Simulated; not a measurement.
**Molecular dynamics, with input and output: CH₅ClSn (part 1 of 5)**

The run: molecular dynamics of CH₅ClSn. Method and program: RKS PBE/def2-SVP.

It belongs to a series of runs on one base structure; here: dynamics from the highest image of the converged band. Figures and captions count atoms from 1; the log counts them from 0 in places.

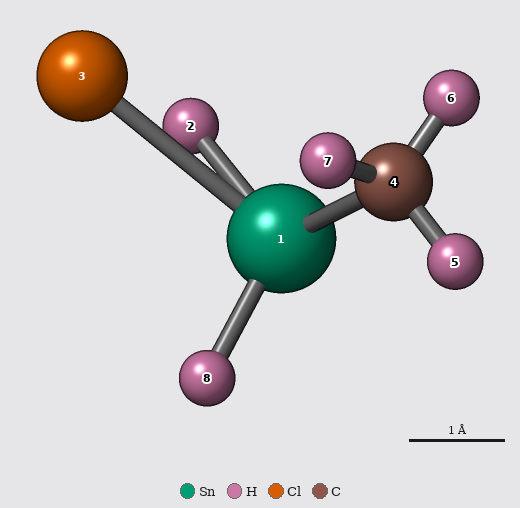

Fig. 1: The input geometry (ball-and-stick view, seen at a tilt; atoms are numbered from 1 in the order of the input). Sticks mark near contacts. Bond lengths as drawn: Cl–Sn 2.73 Å, C–H 1.11 Å, C–Sn 2.19 Å and H–Sn 1.76 to 1.84 Å.

Input:
```yaml
crystal:
  periodic: [false, false, false]
  atoms:
    - { symbol: Sn, position_ang: [-0.414317, -0.047868, 0.457957] }
    - { symbol: H, position_ang: [1.018446, -0.08351, 1.610952] }
    - { symbol: Cl, position_ang: [2.304244, 0.174026, 0.519592] }
    - { symbol: C, position_ang: [-0.999754, 1.734469, -0.664423] }
    - { symbol: H, position_ang: [-2.005103, 1.572489, -1.100405] }
    - { symbol: H, position_ang: [-1.010342, 2.626577, -0.011686] }
    - { symbol: H, position_ang: [-0.27174, 1.878384, -1.486633] }
    - { symbol: H, position_ang: [-0.583933, -1.349065, -0.711753] }
basis:
  gaussian: { orbitals: def2-SVP }
hamiltonian:
  xc: pbe
md:
  timestep: 0.5
  n_steps: 200
  ensemble: nve
  temperature: 300.0
  initial_velocities: maxwell_boltzmann
  seed: 4561
```

Run on 1 thread of Arm Neoverse V2, 24 GiB of memory available, shared host.

Launch command:
```bash
dft run input.yaml --threads 1 --pin off --max-ram 2048MiB --backend cpu --events-out ev --progress --plain --runs-dir out
```

Log:
```
Engine: dft, aarch64-unknown-linux-gnu
Functional definition: PBE
  parameter kappa = 0.804
  parameter beta = 0.06672455060314922
  exchange = pbe_x(kappa = kappa, mu = beta*pi^2/3)
  correlation = pbe_c(beta = beta)
934 factors; their error is unknown
mean field evaluation 1: about -19452.0176 eV, gradient 5.5e1 eV
mean field evaluation 2: about -19431.4611 eV, gradient 8.8e1 eV
mean field evaluation 4: about -19458.7844 eV, gradient 1.6e1 eV
mean field evaluation 8: about -19459.8851 eV, gradient 2.7e-1 eV
mean field evaluation 16: about -19459.8583 eV, gradient 1.0e-4 eV
mean field -19459.85827344 eV, -715.1366011834 hartree, gradient 2.7e-5 eV, S^2 0.000000; 0 other end points of the search recorded, 0 dependent functions left out
the calculation of the forces begins
reference -19459.85830976 eV, -715.1366025178 hartree; 25, 25 occupied and 58, 58 virtual orbitals, 934 factors
md step     0: t =     0.00 fs  T =   300.0 K  F+E_penalty+E_count = -19459.85827344 eV  E_kin = 0.232668 eV  conserved = -19459.62560545 eV  (27 SCF iters)
these checks for a lower state are left out or cut short: starts, cluster_reference, orbital_swaps, neighbouring_geometries, increment
934 factors; their error is unknown
mean field -19459.85337169 eV, -715.1364210474 hartree, gradient 1.5e-5 eV, S^2 0.000000; 0 other end points of the search recorded, 0 dependent functions left out
the calculation of the forces begins
reference -19459.85340803 eV, -715.1364223826 hartree; 25, 25 occupied and 58, 58 virtual orbitals, 934 factors
md step     1: t =     0.50 fs  T =   293.8 K  F+E_penalty+E_count = -19459.85337169 eV  E_kin = 0.227845 eV  conserved = -19459.62552680 eV  (30 SCF iters)
[... from here on the SCF iterations and repeated set-up lines of each step are left out, up to the last step ...]
md step     2: t =     1.00 fs  T =   277.1 K  F+E_penalty+E_count = -19459.84026657 eV  E_kin = 0.214923 eV  conserved = -19459.62534341 eV  (30 SCF iters)
md step     3: t =     1.50 fs  T =   253.6 K  F+E_penalty+E_count = -19459.82179553 eV  E_kin = 0.196683 eV  conserved = -19459.62511229 eV  (30 SCF iters)
md step     4: t =     2.00 fs  T =   227.8 K  F+E_penalty+E_count = -19459.80157356 eV  E_kin = 0.176680 eV  conserved = -19459.62489354 eV  (30 SCF iters)
md step     5: t =     2.50 fs  T =   204.1 K  F+E_penalty+E_count = -19459.78304237 eV  E_kin = 0.158307 eV  conserved = -19459.62473584 eV  (30 SCF iters)
md step     6: t =     3.00 fs  T =   185.7 K  F+E_penalty+E_count = -19459.76869602 eV  E_kin = 0.144029 eV  conserved = -19459.62466717 eV  (30 SCF iters)
md step     7: t =     3.50 fs  T =   174.0 K  F+E_penalty+E_count = -19459.75962860 eV  E_kin = 0.134936 eV  conserved = -19459.62469211 eV  (30 SCF iters)
md step     8: t =     4.00 fs  T =   168.5 K  F+E_penalty+E_count = -19459.75545303 eV  E_kin = 0.130659 eV  conserved = -19459.62479422 eV  (30 SCF iters)
md step     9: t =     4.50 fs  T =   167.1 K  F+E_penalty+E_count = -19459.75456462 eV  E_kin = 0.129624 eV  conserved = -19459.62494017 eV  (30 SCF iters)
md step    10: t =     5.00 fs  T =   167.1 K  F+E_penalty+E_count = -19459.75468020 eV  E_kin = 0.129595 eV  conserved = -19459.62508541 eV  (30 SCF iters)
md step    11: t =     5.50 fs  T =   165.5 K  F+E_penalty+E_count = -19459.75355739 eV  E_kin = 0.128376 eV  conserved = -19459.62518116 eV  (30 SCF iters)
md step    12: t =     6.00 fs  T =   160.6 K  F+E_penalty+E_count = -19459.74976704 eV  E_kin = 0.124581 eV  conserved = -19459.62518600 eV  (30 SCF iters)
md step    13: t =     6.50 fs  T =   152.5 K  F+E_penalty+E_count = -19459.74333032 eV  E_kin = 0.118249 eV  conserved = -19459.62508177 eV  (30 SCF iters)
md step    14: t =     7.00 fs  T =   143.2 K  F+E_penalty+E_count = -19459.73597009 eV  E_kin = 0.111080 eV  conserved = -19459.62489004 eV  (30 SCF iters)
md step    15: t =     7.50 fs  T =   136.8 K  F+E_penalty+E_count = -19459.73073788 eV  E_kin = 0.106061 eV  conserved = -19459.62467697 eV  (30 SCF iters)
md step    16: t =     8.00 fs  T =   137.2 K  F+E_penalty+E_count = -19459.73096723 eV  E_kin = 0.106432 eV  conserved = -19459.62453480 eV  (30 SCF iters)
md step    17: t =     8.50 fs  T =   147.4 K  F+E_penalty+E_count = -19459.73885733 eV  E_kin = 0.114318 eV  conserved = -19459.62453905 eV  (29 SCF iters)
md step    18: t =     9.00 fs  T =   167.1 K  F+E_penalty+E_count = -19459.75432546 eV  E_kin = 0.129618 eV  conserved = -19459.62470747 eV  (29 SCF iters)
md step    19: t =     9.50 fs  T =   193.1 K  F+E_penalty+E_count = -19459.77475544 eV  E_kin = 0.149771 eV  conserved = -19459.62498451 eV  (30 SCF iters)
md step    20: t =    10.00 fs  T =   219.9 K  F+E_penalty+E_count = -19459.79584638 eV  E_kin = 0.170577 eV  conserved = -19459.62526941 eV  (30 SCF iters)
md step    21: t =    10.50 fs  T =   242.0 K  F+E_penalty+E_count = -19459.81315185 eV  E_kin = 0.187686 eV  conserved = -19459.62546587 eV  (30 SCF iters)
md step    22: t =    11.00 fs  T =   255.4 K  F+E_penalty+E_count = -19459.82356889 eV  E_kin = 0.198047 eV  conserved = -19459.62552181 eV  (30 SCF iters)
md step    23: t =    11.50 fs  T =   258.8 K  F+E_penalty+E_count = -19459.82616747 eV  E_kin = 0.200726 eV  conserved = -19459.62544116 eV  (30 SCF iters)
md step    24: t =    12.00 fs  T =   253.9 K  F+E_penalty+E_count = -19459.82216783 eV  E_kin = 0.196899 eV  conserved = -19459.62526897 eV  (30 SCF iters)
md step    25: t =    12.50 fs  T =   244.0 K  F+E_penalty+E_count = -19459.81426908 eV  E_kin = 0.189203 eV  conserved = -19459.62506560 eV  (30 SCF iters)
md step    26: t =    13.00 fs  T =   233.2 K  F+E_penalty+E_count = -19459.80571328 eV  E_kin = 0.180830 eV  conserved = -19459.62488340 eV  (30 SCF iters)
md step    27: t =    13.50 fs  T =   225.2 K  F+E_penalty+E_count = -19459.79944238 eV  E_kin = 0.174687 eV  conserved = -19459.62475572 eV  (29 SCF iters)
md step    28: t =    14.00 fs  T =   222.9 K  F+E_penalty+E_count = -19459.79754922 eV  E_kin = 0.172855 eV  conserved = -19459.62469418 eV  (30 SCF iters)
md step    29: t =    14.50 fs  T =   227.4 K  F+E_penalty+E_count = -19459.80106656 eV  E_kin = 0.176372 eV  conserved = -19459.62469440 eV  (30 SCF iters)
md step    30: t =    15.00 fs  T =   238.9 K  F+E_penalty+E_count = -19459.81002120 eV  E_kin = 0.185278 eV  conserved = -19459.62474274 eV  (30 SCF iters)
md step    31: t =    15.50 fs  T =   256.4 K  F+E_penalty+E_count = -19459.82365461 eV  E_kin = 0.198834 eV  conserved = -19459.62482029 eV  (29 SCF iters)
md step    32: t =    16.00 fs  T =   278.3 K  F+E_penalty+E_count = -19459.84074582 eV  E_kin = 0.215843 eV  conserved = -19459.62490281 eV  (30 SCF iters)
md step    33: t =    16.50 fs  T =   303.1 K  F+E_penalty+E_count = -19459.86001921 eV  E_kin = 0.235058 eV  conserved = -19459.62496159 eV  (30 SCF iters)
md step    34: t =    17.00 fs  T =   329.6 K  F+E_penalty+E_count = -19459.88061436 eV  E_kin = 0.255646 eV  conserved = -19459.62496807 eV  (29 SCF iters)
md step    35: t =    17.50 fs  T =   358.0 K  F+E_penalty+E_count = -19459.90252781 eV  E_kin = 0.277621 eV  conserved = -19459.62490651 eV  (29 SCF iters)
md step    36: t =    18.00 fs  T =   389.5 K  F+E_penalty+E_count = -19459.92683155 eV  E_kin = 0.302042 eV  conserved = -19459.62478950 eV  (29 SCF iters)
md step    37: t =    18.50 fs  T =   426.5 K  F+E_penalty+E_count = -19459.95544086 eV  E_kin = 0.330775 eV  conserved = -19459.62466590 eV  (29 SCF iters)
md step    38: t =    19.00 fs  T =   471.6 K  F+E_penalty+E_count = -19459.99033893 eV  E_kin = 0.365732 eV  conserved = -19459.62460705 eV  (28 SCF iters)
md step    39: t =    19.50 fs  T =   525.8 K  F+E_penalty+E_count = -19460.03248608 eV  E_kin = 0.407814 eV  conserved = -19459.62467205 eV  (29 SCF iters)
md step    40: t =    20.00 fs  T =   588.1 K  F+E_penalty+E_count = -19460.08094781 eV  E_kin = 0.456080 eV  conserved = -19459.62486816 eV  (29 SCF iters)
md step    41: t =    20.50 fs  T =   654.6 K  F+E_penalty+E_count = -19460.13280530 eV  E_kin = 0.507666 eV  conserved = -19459.62513955 eV  (29 SCF iters)
md step    42: t =    21.00 fs  T =   720.3 K  F+E_penalty+E_count = -19460.18401635 eV  E_kin = 0.558624 eV  conserved = -19459.62539219 eV  (27 SCF iters)
md step    43: t =    21.50 fs  T =   780.5 K  F+E_penalty+E_count = -19460.23084796 eV  E_kin = 0.605307 eV  conserved = -19459.62554049 eV  (28 SCF iters)
md step    44: t =    22.00 fs  T =   832.5 K  F+E_penalty+E_count = -19460.27118455 eV  E_kin = 0.645639 eV  conserved = -19459.62554556 eV  (29 SCF iters)
md step    45: t =    22.50 fs  T =   876.4 K  F+E_penalty+E_count = -19460.30513478 eV  E_kin = 0.679709 eV  conserved = -19459.62542551 eV  (28 SCF iters)
md step    46: t =    23.00 fs  T =   914.9 K  F+E_penalty+E_count = -19460.33477211 eV  E_kin = 0.709534 eV  conserved = -19459.62523832 eV  (28 SCF iters)
md step    47: t =    23.50 fs  T =   951.8 K  F+E_penalty+E_count = -19460.36325344 eV  E_kin = 0.738201 eV  conserved = -19459.62505221 eV  (28 SCF iters)
md step    48: t =    24.00 fs  T =   991.3 K  F+E_penalty+E_count = -19460.39375295 eV  E_kin = 0.768831 eV  conserved = -19459.62492191 eV  (28 SCF iters)
md step    49: t =    24.50 fs  T =  1036.3 K  F+E_penalty+E_count = -19460.42859146 eV  E_kin = 0.803716 eV  conserved = -19459.62487508 eV  (28 SCF iters)
md step    50: t =    25.00 fs  T =  1088.1 K  F+E_penalty+E_count = -19460.46876583 eV  E_kin = 0.843851 eV  conserved = -19459.62491472 eV  (27 SCF iters)
md step    51: t =    25.50 fs  T =  1146.1 K  F+E_penalty+E_count = -19460.51387823 eV  E_kin = 0.888853 eV  conserved = -19459.62502568 eV  (27 SCF iters)
md step    52: t =    26.00 fs  T =  1208.4 K  F+E_penalty+E_count = -19460.56236064 eV  E_kin = 0.937177 eV  conserved = -19459.62518338 eV  (27 SCF iters)
md step    53: t =    26.50 fs  T =  1272.0 K  F+E_penalty+E_count = -19460.61186738 eV  E_kin = 0.986509 eV  conserved = -19459.62535833 eV  (27 SCF iters)
md step    54: t =    27.00 fs  T =  1333.5 K  F+E_penalty+E_count = -19460.65975940 eV  E_kin = 1.034242 eV  conserved = -19459.62551713 eV  (27 SCF iters)
md step    55: t =    27.50 fs  T =  1390.0 K  F+E_penalty+E_count = -19460.70365444 eV  E_kin = 1.078031 eV  conserved = -19459.62562320 eV  (27 SCF iters)
md step    56: t =    28.00 fs  T =  1439.4 K  F+E_penalty+E_count = -19460.74201205 eV  E_kin = 1.116369 eV  conserved = -19459.62564324 eV  (27 SCF iters)
md step    57: t =    28.50 fs  T =  1481.6 K  F+E_penalty+E_count = -19460.77464040 eV  E_kin = 1.149078 eV  conserved = -19459.62556202 eV  (27 SCF iters)
md step    58: t =    29.00 fs  T =  1518.3 K  F+E_penalty+E_count = -19460.80289939 eV  E_kin = 1.177499 eV  conserved = -19459.62540022 eV  (27 SCF iters)
md step    59: t =    29.50 fs  T =  1552.6 K  F+E_penalty+E_count = -19460.82935196 eV  E_kin = 1.204133 eV  conserved = -19459.62521884 eV  (27 SCF iters)
md step    60: t =    30.00 fs  T =  1588.1 K  F+E_penalty+E_count = -19460.85680372 eV  E_kin = 1.231702 eV  conserved = -19459.62510204 eV  (27 SCF iters)
md step    61: t =    30.50 fs  T =  1627.1 K  F+E_penalty+E_count = -19460.88701808 eV  E_kin = 1.261902 eV  conserved = -19459.62511630 eV  (27 SCF iters)
md step    62: t =    31.00 fs  T =  1669.1 K  F+E_penalty+E_count = -19460.91972045 eV  E_kin = 1.294451 eV  conserved = -19459.62526923 eV  (27 SCF iters)
md step    63: t =    31.50 fs  T =  1711.0 K  F+E_penalty+E_count = -19460.95249789 eV  E_kin = 1.327000 eV  conserved = -19459.62549816 eV  (27 SCF iters)
md step    64: t =    32.00 fs  T =  1748.5 K  F+E_penalty+E_count = -19460.98174848 eV  E_kin = 1.356045 eV  conserved = -19459.62570314 eV  (27 SCF iters)
md step    65: t =    32.50 fs  T =  1777.3 K  F+E_penalty+E_count = -19461.00418929 eV  E_kin = 1.378386 eV  conserved = -19459.62580323 eV  (27 SCF iters)
md step    66: t =    33.00 fs  T =  1795.3 K  F+E_penalty+E_count = -19461.01810038 eV  E_kin = 1.392326 eV  conserved = -19459.62577438 eV  (27 SCF iters)
md step    67: t =    33.50 fs  T =  1802.7 K  F+E_penalty+E_count = -19461.02372257 eV  E_kin = 1.398072 eV  conserved = -19459.62565077 eV  (27 SCF iters)
md step    68: t =    34.00 fs  T =  1801.6 K  F+E_penalty+E_count = -19461.02276995 eV  E_kin = 1.397273 eV  conserved = -19459.62549698 eV  (27 SCF iters)
md step    69: t =    34.50 fs  T =  1795.0 K  F+E_penalty+E_count = -19461.01746602 eV  E_kin = 1.392094 eV  conserved = -19459.62537170 eV  (27 SCF iters)
md step    70: t =    35.00 fs  T =  1785.0 K  F+E_penalty+E_count = -19461.00964806 eV  E_kin = 1.384345 eV  conserved = -19459.62530340 eV  (27 SCF iters)
md step    71: t =    35.50 fs  T =  1772.9 K  F+E_penalty+E_count = -19461.00030502 eV  E_kin = 1.375015 eV  conserved = -19459.62528968 eV  (27 SCF iters)
md step    72: t =    36.00 fs  T =  1759.1 K  F+E_penalty+E_count = -19460.98957774 eV  E_kin = 1.364265 eV  conserved = -19459.62531287 eV  (27 SCF iters)
md step    73: t =    36.50 fs  T =  1742.8 K  F+E_penalty+E_count = -19460.97701197 eV  E_kin = 1.351657 eV  conserved = -19459.62535486 eV  (28 SCF iters)
md step    74: t =    37.00 fs  T =  1723.2 K  F+E_penalty+E_count = -19460.96184705 eV  E_kin = 1.336445 eV  conserved = -19459.62540186 eV  (27 SCF iters)
md step    75: t =    37.50 fs  T =  1699.2 K  F+E_penalty+E_count = -19460.94325102 eV  E_kin = 1.317809 eV  conserved = -19459.62544214 eV  (27 SCF iters)
md step    76: t =    38.00 fs  T =  1669.8 K  F+E_penalty+E_count = -19460.92052656 eV  E_kin = 1.295065 eV  conserved = -19459.62546161 eV  (28 SCF iters)
md step    77: t =    38.50 fs  T =  1634.8 K  F+E_penalty+E_count = -19460.89334811 eV  E_kin = 1.267906 eV  conserved = -19459.62544186 eV  (27 SCF iters)
md step    78: t =    39.00 fs  T =  1594.6 K  F+E_penalty+E_count = -19460.86204693 eV  E_kin = 1.236681 eV  conserved = -19459.62536636 eV  (27 SCF iters)
md step    79: t =    39.50 fs  T =  1550.6 K  F+E_penalty+E_count = -19460.82784906 eV  E_kin = 1.202617 eV  conserved = -19459.62523253 eV  (27 SCF iters)
md step    80: t =    40.00 fs  T =  1505.8 K  F+E_penalty+E_count = -19460.79288017 eV  E_kin = 1.167816 eV  conserved = -19459.62506421 eV  (29 SCF iters)
md step    81: t =    40.50 fs  T =  1463.3 K  F+E_penalty+E_count = -19460.75976513 eV  E_kin = 1.134852 eV  conserved = -19459.62491280 eV  (29 SCF iters)
md step    82: t =    41.00 fs  T =  1426.1 K  F+E_penalty+E_count = -19460.73083090 eV  E_kin = 1.105993 eV  conserved = -19459.62483775 eV  (28 SCF iters)
md step    83: t =    41.50 fs  T =  1395.5 K  F+E_penalty+E_count = -19460.70720767 eV  E_kin = 1.082333 eV  conserved = -19459.62487493 eV  (27 SCF iters)
md step    84: t =    42.00 fs  T =  1371.0 K  F+E_penalty+E_count = -19460.68830691 eV  E_kin = 1.063297 eV  conserved = -19459.62501037 eV  (27 SCF iters)
md step    85: t =    42.50 fs  T =  1349.8 K  F+E_penalty+E_count = -19460.67205039 eV  E_kin = 1.046868 eV  conserved = -19459.62518227 eV  (27 SCF iters)
md step    86: t =    43.00 fs  T =  1328.7 K  F+E_penalty+E_count = -19460.65581060 eV  E_kin = 1.030497 eV  conserved = -19459.62531326 eV  (28 SCF iters)
md step    87: t =    43.50 fs  T =  1305.2 K  F+E_penalty+E_count = -19460.63758100 eV  E_kin = 1.012229 eV  conserved = -19459.62535240 eV  (28 SCF iters)
md step    88: t =    44.00 fs  T =  1278.4 K  F+E_penalty+E_count = -19460.61675443 eV  E_kin = 0.991456 eV  conserved = -19459.62529891 eV  (28 SCF iters)
md step    89: t =    44.50 fs  T =  1249.4 K  F+E_penalty+E_count = -19460.59414965 eV  E_kin = 0.968955 eV  conserved = -19459.62519514 eV  (27 SCF iters)
md step    90: t =    45.00 fs  T =  1220.1 K  F+E_penalty+E_count = -19460.57138371 eV  E_kin = 0.946287 eV  conserved = -19459.62509706 eV  (27 SCF iters)
md step    91: t =    45.50 fs  T =  1192.7 K  F+E_penalty+E_count = -19460.55002584 eV  E_kin = 0.924983 eV  conserved = -19459.62504329 eV  (28 SCF iters)
md step    92: t =    46.00 fs  T =  1168.1 K  F+E_penalty+E_count = -19460.53099291 eV  E_kin = 0.905951 eV  conserved = -19459.62504144 eV  (28 SCF iters)
md step    93: t =    46.50 fs  T =  1146.7 K  F+E_penalty+E_count = -19460.51439707 eV  E_kin = 0.889321 eV  conserved = -19459.62507650 eV  (28 SCF iters)
md step    94: t =    47.00 fs  T =  1127.7 K  F+E_penalty+E_count = -19460.49974750 eV  E_kin = 0.874620 eV  conserved = -19459.62512761 eV  (28 SCF iters)
md step    95: t =    47.50 fs  T =  1110.3 K  F+E_penalty+E_count = -19460.48626097 eV  E_kin = 0.861081 eV  conserved = -19459.62518018 eV  (28 SCF iters)
md step    96: t =    48.00 fs  T =  1093.2 K  F+E_penalty+E_count = -19460.47309064 eV  E_kin = 0.847861 eV  conserved = -19459.62522949 eV  (27 SCF iters)
md step    97: t =    48.50 fs  T =  1075.5 K  F+E_penalty+E_count = -19460.45942649 eV  E_kin = 0.834153 eV  conserved = -19459.62527318 eV  (27 SCF iters)
md step    98: t =    49.00 fs  T =  1056.3 K  F+E_penalty+E_count = -19460.44455217 eV  E_kin = 0.819247 eV  conserved = -19459.62530494 eV  (27 SCF iters)
md step    99: t =    49.50 fs  T =  1034.9 K  F+E_penalty+E_count = -19460.42795527 eV  E_kin = 0.802643 eV  conserved = -19459.62531235 eV  (27 SCF iters)
md step   100: t =    50.00 fs  T =  1011.2 K  F+E_penalty+E_count = -19460.40952279 eV  E_kin = 0.784242 eV  conserved = -19459.62528110 eV  (27 SCF iters)
md step   101: t =    50.50 fs  T =   985.8 K  F+E_penalty+E_count = -19460.38975018 eV  E_kin = 0.764545 eV  conserved = -19459.62520513 eV  (27 SCF iters)
md step   102: t =    51.00 fs  T =   960.2 K  F+E_penalty+E_count = -19460.36981440 eV  E_kin = 0.744717 eV  conserved = -19459.62509722 eV  (27 SCF iters)
md step   103: t =    51.50 fs  T =   936.6 K  F+E_penalty+E_count = -19460.35137015 eV  E_kin = 0.726381 eV  conserved = -19459.62498926 eV  (27 SCF iters)
md step   104: t =    52.00 fs  T =   916.9 K  F+E_penalty+E_count = -19460.33606543 eV  E_kin = 0.711146 eV  conserved = -19459.62491940 eV  (27 SCF iters)
md step   105: t =    52.50 fs  T =   902.7 K  F+E_penalty+E_count = -19460.32497443 eV  E_kin = 0.700065 eV  conserved = -19459.62490981 eV  (27 SCF iters)
md step   106: t =    53.00 fs  T =   894.0 K  F+E_penalty+E_count = -19460.31827892 eV  E_kin = 0.693330 eV  conserved = -19459.62494872 eV  (27 SCF iters)
md step   107: t =    53.50 fs  T =   890.3 K  F+E_penalty+E_count = -19460.31544568 eV  E_kin = 0.690451 eV  conserved = -19459.62499505 eV  (27 SCF iters)
md step   108: t =    54.00 fs  T =   890.7 K  F+E_penalty+E_count = -19460.31583042 eV  E_kin = 0.690825 eV  conserved = -19459.62500542 eV  (27 SCF iters)
md step   109: t =    54.50 fs  T =   895.3 K  F+E_penalty+E_count = -19460.31930954 eV  E_kin = 0.694343 eV  conserved = -19459.62496632 eV  (27 SCF iters)
md step   110: t =    55.00 fs  T =   904.6 K  F+E_penalty+E_count = -19460.32647370 eV  E_kin = 0.701568 eV  conserved = -19459.62490606 eV  (27 SCF iters)
md step   111: t =    55.50 fs  T =   919.8 K  F+E_penalty+E_count = -19460.33821297 eV  E_kin = 0.713338 eV  conserved = -19459.62487528 eV  (27 SCF iters)
md step   112: t =    56.00 fs  T =   941.3 K  F+E_penalty+E_count = -19460.35497835 eV  E_kin = 0.730068 eV  conserved = -19459.62491023 eV  (27 SCF iters)
```

Run time: the PBE/def2-SVP dynamics run behind this (8 atoms in its input) took 6.8 min (wall time) on one thread of Arm Neoverse V2. The machine was shared, and the program was a development build.
